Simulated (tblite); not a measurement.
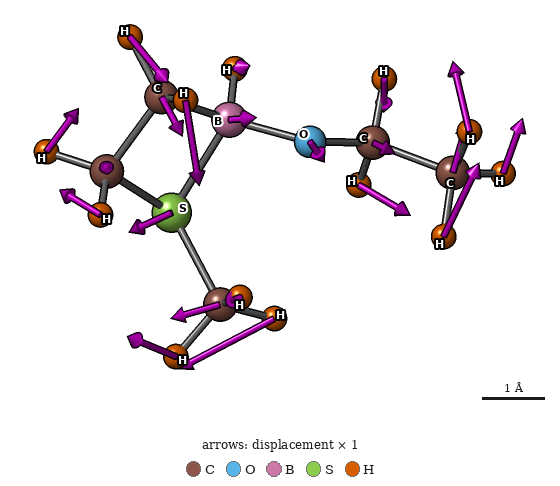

This is a relaxation of C₅H₁₃BOS. The starting structure is drawn; purple arrows show the displacements, at their true length. The two geometries are superimposed by the best rigid fit.

A ball-and-stick model, seen face on.

Level of theory: GFN2-xTB geometry optimisation, gas phase (tblite 0.8.0). 

**What did the optimiser do to the structure, and how much energy did it gain?**

The largest move after the best rigid fit is that of an H atom, 1.77 Å. By element the largest moves are H 1.77 Å, C 0.87 Å, S 0.85 Å, B 0.52 Å, O 0.50 Å. Some distances before and after: B–S 1.847 → 3.025 Å, B–O 1.508 → 1.326 Å, C–S 1.785 → 1.826 Å, C–H 1.121 → 1.093 Å. Bonds break: B–S (1.85 → 3.02 Å). Bond angles that change, for instance: B–C–C 93.0° → 110.3°, C–O–B 109.2° → 124.9°, C–C–S 97.0° → 112.2°. Among other motions, groups turn about C–O by about 75°, C–S by about 50°, C–C by about 45°. Over 214 geometry steps the energy falls by 30.4 kcal/mol.

Cost: the GFN2-xTB geometry optimisation behind this (21 atoms in its input) took 2.7 s of wall time on one thread of Arm Neoverse N1, with a peak memory of 0.18 GiB. The host was shared, so the time is rough.
